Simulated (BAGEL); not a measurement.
**SiNH2Cl2F (SMILES N[Si](F)(Cl)Cl) at HF/STO-3G (density fitting with qzvpp-jkfit)**

Aim: the vertical singlet–triplet gap of SiNH2Cl2F at HF/STO-3G (density fitting with qzvpp-jkfit), from 2 runs. 

Program for the calculation: BAGEL 1.2.2.

3 further runs of the same task are left out: 1 that didn't finish, 2 set aside as unsound or not needed.

### 1 Starting point

SiNH2Cl2F has 7 atoms, charge 0, and is taken as a singlet. As SMILES, `N[Si](F)(Cl)Cl`. The shape is that of a PBE0-D4/def2-TZVP optimisation. This is one conformer, not always the lowest.

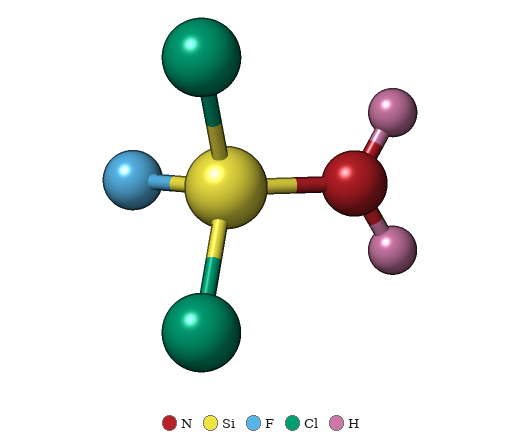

Viewed from a chosen angle; nitrogen red, silicon yellow, fluorine blue, chlorine teal, hydrogen pink.

### 2 A single-point energy at HF/STO-3G (density fitting with qzvpp-jkfit)

input.json

```json
{ "bagel": [

{
  "title": "molecule",
  "basis": "sto-3g",
  "df_basis": "qzvpp-jkfit",
  "angstrom": true,
  "geometry": [
    { "atom": "N", "xyz": [      -1.059000,       0.085800,       0.191700 ] },
    { "atom": "Si", "xyz": [       0.586500,      -0.079400,      -0.080300 ] },
    { "atom": "F", "xyz": [       1.378000,      -0.829500,       1.069700 ] },
    { "atom": "Cl", "xyz": [       0.882000,      -1.181400,      -1.756200 ] },
    { "atom": "Cl", "xyz": [       1.429700,       1.759200,      -0.216600 ] },
    { "atom": "H", "xyz": [      -1.715300,      -0.648800,      -0.008700 ] },
    { "atom": "H", "xyz": [      -1.440600,       0.826200,       0.754600 ] }
  ]
},

{
  "title": "hf",
  "charge": 0
},

{
  "title": "print",
  "file": "orbitals.molden",
  "orbitals": true
}

]}
```

Run with:

```bash
$ BAGEL_NUM_THREADS=1 BAGEL input.json > input.out
```

The log of the run:

```text
* using 1 threads per process

  ===============================================================
  ===============================================================

  *** Geometry ***

  { "atom" : "N", "xyz" : [     -2.001220,      0.162139,      0.362260 ] },
  { "atom" : "Si", "xyz" : [      1.108324,     -0.150044,     -0.151745 ] },
  { "atom" : "F", "xyz" : [      2.604043,     -1.567528,      2.021440 ] },
  { "atom" : "Cl", "xyz" : [      1.666738,     -2.232522,     -3.318737 ] },
  { "atom" : "Cl", "xyz" : [      2.701741,      3.324406,     -0.409315 ] },
  { "atom" : "H", "xyz" : [     -3.241447,     -1.226054,     -0.016441 ] },
  { "atom" : "H", "xyz" : [     -2.722339,      1.561292,      1.425987 ] },

  Number of auxiliary basis functions:      574

  Since a DF basis is specified, we compute 2- and 3-index integrals:
    o Being stored without compression. Storage requirement is 0.007 GB

  Number of basis functions:       39
  Number of electrons      :       66

    * METHOD: MOLECULE                             0.24

  *** RHF ***

  === Nuclear Repulsion ===
   379.5098614262

      * DIIS with orbital gradients will be used.

  === RHF iteration (sto-3g) ===
      0      -1347.75122187          0.01249176           0.05
      1      -1347.85691148          0.00233575           0.04
      2      -1347.86032246          0.00050018           0.04
      3      -1347.86063472          0.00009408           0.04
      4      -1347.86064723          0.00002177           0.04
      5      -1347.86064783          0.00000355           0.05
      6      -1347.86064784          0.00000074           0.05
      7      -1347.86064784          0.00000017           0.04
      8      -1347.86064784          0.00000005           0.04
      9      -1347.86064784          0.00000001           0.04
    * SCF iteration converged.

    * Permanent dipole moment:
           (    1.040587,     0.218754,    -0.790805) a.u.

    * METHOD: HF                                   0.59

    * METHOD: PRINT                                0.01

  ===============================================================
```

Wall time 1.1 s (1 thread of AMD EPYC 7B13 (Zen 3), shared host); peak memory 0.088 GiB.

### 3 The triplet at the same level

Changes to input.json since step 2:

```diff
@@ -19,4 +19,4 @@
 {
-  "title": "hf",
-  "charge": 0
+  "title": "uhf",
+  "nopen": 2
 },
```

Run with:

```bash
$ BAGEL_NUM_THREADS=1 BAGEL input.json > input.out
```

The log of the run:

```text
* using 1 threads per process

  ===============================================================
  ===============================================================

  *** Geometry ***

  { "atom" : "N", "xyz" : [     -2.001220,      0.162139,      0.362260 ] },
  { "atom" : "Si", "xyz" : [      1.108324,     -0.150044,     -0.151745 ] },
  { "atom" : "F", "xyz" : [      2.604043,     -1.567528,      2.021440 ] },
  { "atom" : "Cl", "xyz" : [      1.666738,     -2.232522,     -3.318737 ] },
  { "atom" : "Cl", "xyz" : [      2.701741,      3.324406,     -0.409315 ] },
  { "atom" : "H", "xyz" : [     -3.241447,     -1.226054,     -0.016441 ] },
  { "atom" : "H", "xyz" : [     -2.722339,      1.561292,      1.425987 ] },

  Number of auxiliary basis functions:      574

  Since a DF basis is specified, we compute 2- and 3-index integrals:
    o Being stored without compression. Storage requirement is 0.007 GB

  Number of basis functions:       39
  Number of electrons      :       66

    * METHOD: MOLECULE                             0.24

  *** Open-shell HF ***

  === Nuclear Repulsion ===
   379.5098614262

      * DIIS with orbital gradients will be used.

  === UHF iteration (sto-3g) ===
      0      -1347.41503628          0.02336315           0.09
      1      -1347.53652258          0.00829050           0.09
      2      -1347.54918305          0.00203358           0.09
      3      -1347.55146399          0.00086360           0.09
      4      -1347.55267247          0.00035100           0.09
      5      -1347.55297158          0.00012429           0.09
      6      -1347.55300664          0.00004703           0.11
      7      -1347.55301197          0.00001821           0.09
      8      -1347.55301284          0.00000613           0.10
      9      -1347.55301296          0.00000258           0.10
     10      -1347.55301298          0.00000160           0.10
     11      -1347.55301299          0.00000090           0.09
     12      -1347.55301299          0.00000032           0.09
     13      -1347.55301299          0.00000014           0.09
     14      -1347.55301299          0.00000005           0.09
     15      -1347.55301299          0.00000002           0.09
     16      -1347.55301299          0.00000001           0.09
    * SCF iteration converged.

    * S^2 (UHF) is 2.0145

    * Permanent dipole moment:
           (    3.044007,     0.319234,    -1.699974) a.u.

    * METHOD: UHF                                  1.67

    * METHOD: PRINT                                0.01

  ===============================================================
```

Wall time 2.2 s (1 thread of AMD EPYC 7B13 (Zen 3), shared host); peak memory 0.086 GiB.

### 4 What came out

At HF/STO-3G (density fitting with qzvpp-jkfit):

| quantity | value |
| --- | --- |
| singlet: total energy | -1347.86065 Eh |
| singlet: dipole moment | 3.37 D |
| singlet: HOMO energy | -10.21 eV |
| singlet: LUMO energy | 8.05 eV |
| singlet: HOMO–LUMO gap | 18.26 eV |
| triplet: total energy | -1347.55301 Eh |
| triplet: dipole moment | 8.90 D |
| triplet: ⟨S²⟩ | 2.014 |
| vertical energy of the triplet above the singlet | 8.371 eV |

What this shows: At this shape the triplet lies 8.37 eV (808 kJ/mol) above the singlet. In a minimal basis such a difference can be off by several eV, whatever the method.
